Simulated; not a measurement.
Nudged elastic band, with input and output: Si₂N₂H₇OF (part 2 of 2)

Continued. System: Si₂N₂H₇OF. Method: RHF/cc-pVDZ. It belongs to a series of runs on one base structure; here: band between the two ends.

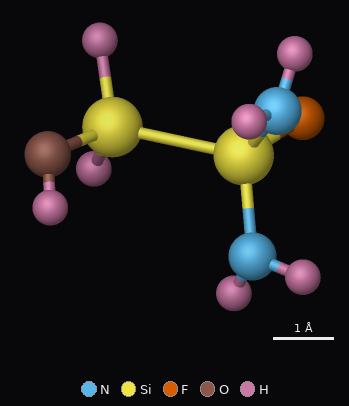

*The structure as given in the input (ball-and-stick view, seen at a tilt).*

The last band as extended XYZ, continued
```
13
Properties=species:S:1:pos:R:3:forces:R:3 image=2 energy=-23546.28877
N    -0.8969   -1.5440    0.4428   -0.0008   0.0002  -0.0005
Si    0.3730   -0.5882   -0.2449    0.0002  -0.0004  -0.0003
N     1.6567   -0.5127    0.8966    0.0008   0.0000   0.0005
F     0.8134   -1.3249   -1.6535    0.0003  -0.0017   0.0002
Si   -0.4079    1.5593   -0.8235    0.0014   0.0001  -0.0023
O    -1.3668    2.1341    0.4316   -0.0015  -0.0028  -0.0030
H    -0.7346   -1.9940    1.3245   -0.0001   0.0028   0.0002
H    -1.4313   -2.1411   -0.1612    0.0005   0.0024   0.0002
H     2.3463    0.2105    0.8106    0.0010  -0.0005  -0.0002
H     2.0857   -1.3612    1.2201    0.0003  -0.0001   0.0002
H    -1.1829    1.4814   -2.0928   -0.0033   0.0021   0.0060
H     0.6842    2.5491   -0.9981    0.0015   0.0000   0.0014
H    -1.9183    1.4970    0.8625   -0.0002  -0.0021  -0.0025
13
Properties=species:S:1:pos:R:3:forces:R:3 image=3 energy=-23542.36309
N    -0.9330   -1.2744    0.4153    0.0005   0.0003   0.0001
Si    0.4911   -0.5881   -0.3176   -0.0010  -0.0001  -0.0004
N     1.7499   -0.5865    0.8547    0.0001  -0.0002   0.0011
F     0.8659   -1.5377   -1.6109    0.0007   0.0002  -0.0001
Si   -0.1379    1.5490   -1.0904   -0.0002  -0.0003  -0.0007
O    -1.5929    1.8717    0.0837    0.0002   0.0004  -0.0004
H    -0.8227   -1.6988    1.3190    0.0000  -0.0003  -0.0001
H    -1.5184   -1.8531   -0.1608   -0.0002   0.0003   0.0001
H     2.4806    0.0958    0.7784    0.0000   0.0003  -0.0004
H     2.1255   -1.4598    1.1794   -0.0001  -0.0003  -0.0001
H    -1.7008    1.8446   -1.2153    0.0000  -0.0002   0.0010
H     0.9036    2.5465   -0.7048    0.0001   0.0000   0.0000
H    -1.8903    1.0560    0.4842    0.0000  -0.0001  -0.0002
13
Properties=species:S:1:pos:R:3:forces:R:3 image=4 energy=-23544.31017
N    -0.9561   -1.1154    0.3610    0.0215   0.0987   0.0141
Si    0.5723   -0.5265   -0.3300   -0.0016   0.0152  -0.0178
N     1.7345   -0.5444    0.9484    0.0017  -0.0108  -0.0002
F     0.9759   -1.6592   -1.4651    0.0097  -0.0533   0.0300
Si    0.1180    1.5615   -1.4151    0.1340   0.0097  -0.1419
O    -1.5790    1.6948   -0.2218   -0.0129  -0.0376  -0.0495
H    -0.8507   -1.5429    1.2678   -0.0315   0.0581  -0.0266
H    -1.4559   -1.7646   -0.2263    0.0028   0.0370  -0.0012
H     2.4500    0.1581    0.9317    0.0081  -0.0085   0.0215
H     2.1187   -1.4206    1.2560    0.0065   0.0029  -0.0096
H    -2.2781    1.8339   -0.8464   -0.2289   0.0093   0.1452
H     0.9204    2.4320   -0.4718    0.0150  -0.0419   0.0967
H    -1.7497    0.8585    0.2264    0.0756  -0.0789  -0.0606
13
Properties=species:S:1:pos:R:3:forces:R:3 image=5 energy=-23544.38261
N    -0.9903   -0.9383    0.3758   -0.0023  -0.0010  -0.0049
Si    0.6011   -0.4765   -0.3004   -0.0106   0.0034  -0.0017
N     1.8033   -0.6758    0.9222    0.0197  -0.0095   0.0147
F     0.8091   -1.6425   -1.4545   -0.0049   0.0018  -0.0010
Si    0.3245    1.7232   -1.2331    0.0040   0.0015  -0.0020
O    -1.6104    1.5999   -0.5038    0.0022  -0.0060  -0.0052
H    -0.9710   -1.1163    1.3671    0.0034   0.0089   0.0014
H    -1.4038   -1.7405   -0.0732    0.0030  -0.0003   0.0041
H     2.5476   -0.0066    0.9771    0.0008   0.0004  -0.0049
H     2.1436   -1.5945    1.1446   -0.0051   0.0002  -0.0049
H    -2.2744    1.7124   -1.1711   -0.0070  -0.0025  -0.0023
H     0.7727    2.3939    0.0535   -0.0016   0.0015   0.0112
H    -1.7317    0.7268   -0.0895   -0.0016   0.0017  -0.0046
13
Properties=species:S:1:pos:R:3:forces:R:3 image=6 energy=-23544.39359
N    -0.9633   -0.8838    0.4336    0.0054   0.0054   0.0032
Si    0.6218   -0.3936   -0.2257   -0.0110  -0.0114  -0.0219
N     1.8880   -0.7528    0.8916    0.0176   0.0091   0.0083
F     0.7010   -1.4434   -1.5041    0.0012   0.0084   0.0086
Si    0.3753    1.8839   -0.9501    0.0010   0.0012   0.0038
O    -1.6573    1.5205   -0.7502   -0.0085  -0.0067  -0.0111
H    -1.0229   -0.8441    1.4384   -0.0009  -0.0018  -0.0008
H    -1.2654   -1.7985    0.1380   -0.0016  -0.0018   0.0025
H     2.7119   -0.1804    0.8799   -0.0092  -0.0093   0.0001
H     2.1380   -1.7100    1.0668   -0.0011   0.0000  -0.0008
H    -2.1320    1.5108   -1.5715    0.0048   0.0017   0.0090
H     0.4079    2.3953    0.4800    0.0009   0.0010   0.0010
H    -1.7827    0.6612   -0.3120    0.0013   0.0041  -0.0020
```

The run was set up as follows.

Input
```yaml
crystal:
  periodic: [false, false, false]
  atoms:
    - { symbol: "N", position_ang: [-0.921271, -1.55047, 0.475404] }
    - { symbol: Si, position_ang: [0.394964, -0.673691, -0.203715] }
    - { symbol: "N", position_ang: [1.669888, -0.702851, 0.958374] }
    - { symbol: F, position_ang: [1.068082, -1.386225, -1.52536] }
    - { symbol: Si, position_ang: [-0.405715, 1.425173, -0.933017] }
    - { symbol: O, position_ang: [-0.975922, 2.300792, 0.388212] }
    - { symbol: H, position_ang: [-0.71771, -2.417975, 0.940245] }
    - { symbol: H, position_ang: [-1.782683, -1.62392, -0.033676] }
    - { symbol: H, position_ang: [1.526825, -0.276169, 1.854487] }
    - { symbol: H, position_ang: [2.603941, -0.531359, 0.635138] }
    - { symbol: H, position_ang: [-1.483493, 1.262282, -1.951526] }
    - { symbol: H, position_ang: [0.67976, 2.250679, -1.515187] }
    - { symbol: H, position_ang: [-1.636266, 1.888933, 0.925422] }
basis:
  gaussian: { orbitals: cc-pVDZ }
hamiltonian:
  xc: hf
neb:
  order_check: false
  images: 5
  f_tol: 0.05
  max_iterations: 60
  final_atoms:
    - { symbol: "N", position_ang: [-0.96330837, -0.88376286, 0.43364865] }
    - { symbol: Si, position_ang: [0.62181448, -0.39361754, -0.22571449] }
    - { symbol: "N", position_ang: [1.88798442, -0.75278982, 0.89160952] }
    - { symbol: F, position_ang: [0.70104341, -1.44343642, -1.50409536] }
    - { symbol: Si, position_ang: [0.3753376, 1.88394202, -0.95014396] }
    - { symbol: O, position_ang: [-1.6573036, 1.52049963, -0.75017812] }
    - { symbol: H, position_ang: [-1.02285485, -0.84409754, 1.43838928] }
    - { symbol: H, position_ang: [-1.26544158, -1.79848022, 0.13801719] }
    - { symbol: H, position_ang: [2.71186339, -0.1803898, 0.87990577] }
    - { symbol: H, position_ang: [2.13803639, -1.71003857, 1.06682819] }
    - { symbol: H, position_ang: [-2.13197925, 1.51078469, -1.57151675] }
    - { symbol: H, position_ang: [0.40794537, 2.39534892, 0.48003292] }
    - { symbol: H, position_ang: [-1.78273742, 0.66123653, -0.31198185] }
  initial_path:
    images:
      - { positions_ang: [[-0.921271, -1.55047, 0.475404], [0.394964, -0.673691, -0.203715], [1.669888, -0.702851, 0.958374], [1.068082, -1.386225, -1.52536], [-0.405715, 1.425173, -0.933017], [-0.975922, 2.300792, 0.388212], [-0.71771, -2.417975, 0.940245], [-1.782683, -1.62392, -0.033676], [1.526825, -0.276169, 1.854487], [2.603941, -0.531359, 0.635138], [-1.483493, 1.262282, -1.951526], [0.67976, 2.250679, -1.515187], [-1.636266, 1.888933, 0.925422]] }
      - { positions_ang: [[-0.8951793, -1.58589912, 0.50383589], [0.35619222, -0.70574903, -0.24480419], [1.57713134, -0.73469249, 0.93946549], [1.00117793, -1.50000314, -1.51010248], [-0.39975123, 1.40124905, -0.99029376], [-0.98143069, 2.2904456, 0.32044046], [-0.58772792, -2.3420284, 1.02427097], [-1.61566956, -1.83624949, -0.05709584], [1.40104955, -0.22045783, 1.79356696], [2.50866728, -0.51031805, 0.61611408], [-1.37789893, 1.62682542, -1.65772986], [0.71494057, 2.20092452, -1.56043439], [-1.68110127, 1.88115195, 0.83756769]] }
      - { positions_ang: [[-0.86908759, -1.62132824, 0.53226777], [0.31742045, -0.73780706, -0.28589339], [1.48437467, -0.76653398, 0.92055699], [0.93427386, -1.61378128, -1.49484496], [-0.39378746, 1.37732511, -1.04757053], [-0.98693937, 2.2800992, 0.25266892], [-0.45774583, -2.2660818, 1.10829693], [-1.44865611, -2.04857897, -0.08051569], [1.2752741, -0.16474666, 1.73264691], [2.41339356, -0.4892771, 0.59709017], [-1.27230486, 1.99136884, -1.36393373], [0.75012113, 2.15117004, -1.60568178], [-1.72593654, 1.87337089, 0.74971337]] }
      - { positions_ang: [[-0.84299589, -1.65675735, 0.56069966], [0.27864867, -0.76986508, -0.32698258], [1.39161801, -0.79837547, 0.90164848], [0.86736978, -1.72755942, -1.47958744], [-0.38782368, 1.35340116, -1.10484729], [-0.99244806, 2.26975281, 0.18489738], [-0.32776375, -2.19013521, 1.1923229], [-1.28164267, -2.26090846, -0.10393553], [1.14949865, -0.10903549, 1.67172687], [2.31811984, -0.46823615, 0.57806625], [-1.16671079, 2.35591225, -1.07013759], [0.7853017, 2.10141557, -1.65092917], [-1.77077181, 1.86558984, 0.66185906]] }
      - { positions_ang: [[-0.88310005, -1.39909252, 0.51834932], [0.39303728, -0.64444924, -0.29322655], [1.55707348, -0.78318025, 0.89830216], [0.81192766, -1.63285175, -1.48775675], [-0.13343659, 1.53024811, -1.05327951], [-1.21406658, 2.02000175, -0.12679445], [-0.55946078, -1.74145599, 1.27434503], [-1.27624231, -2.10676571, -0.02328462], [1.6702869, -0.13282026, 1.4077865], [2.25809202, -0.88217029, 0.7409869], [-1.48846694, 2.07420307, -1.23726398], [0.65951625, 2.19939335, -0.94060848], [-1.77476035, 1.46413874, 0.33724542]] }
      - { positions_ang: [[-0.92320421, -1.14142769, 0.47599899], [0.50742588, -0.51903339, -0.25947052], [1.72252895, -0.76798504, 0.89495584], [0.75648554, -1.53814409, -1.49592605], [0.12095051, 1.70709507, -1.00171173], [-1.43568509, 1.77025069, -0.43848629], [-0.79115782, -1.29277676, 1.35636715], [-1.27084194, -1.95262297, 0.05736628], [2.19107515, -0.15660503, 1.14384614], [2.19806421, -1.29610443, 0.90390755], [-1.8102231, 1.79249388, -1.40439037], [0.53373081, 2.29737113, -0.23028778], [-1.77874888, 1.06268763, 0.01263179]] }
      - { positions_ang: [[-0.96330837, -0.88376286, 0.43364865], [0.62181448, -0.39361754, -0.22571449], [1.88798442, -0.75278982, 0.89160952], [0.70104341, -1.44343642, -1.50409536], [0.3753376, 1.88394202, -0.95014396], [-1.6573036, 1.52049963, -0.75017812], [-1.02285485, -0.84409754, 1.43838928], [-1.26544158, -1.79848022, 0.13801719], [2.71186339, -0.1803898, 0.87990577], [2.13803639, -1.71003857, 1.06682819], [-2.13197925, 1.51078469, -1.57151675], [0.40794537, 2.39534892, 0.48003292], [-1.78273742, 0.66123653, -0.31198185]] }
```

Command:
```bash
dft run input.yaml --threads 2 --pin off --max-ram 3072MiB --backend cpu --events-out ev --progress --plain --runs-dir out
```

Results in brief

| quantity | value |
| --- | --- |
| outcome | converged |
| highest image above the start | 3.939 eV |
| highest image above the end | 2.030 eV |
| hardware | 2 threads of Arm Neoverse V1, 24 GiB of memory available, shared host |
| wall time | 12 min (CPU time 23 min) |
| peak memory | 0.31 GiB |

Remarks

Whether the highest image is a saddle point, and of what order, was not checked.
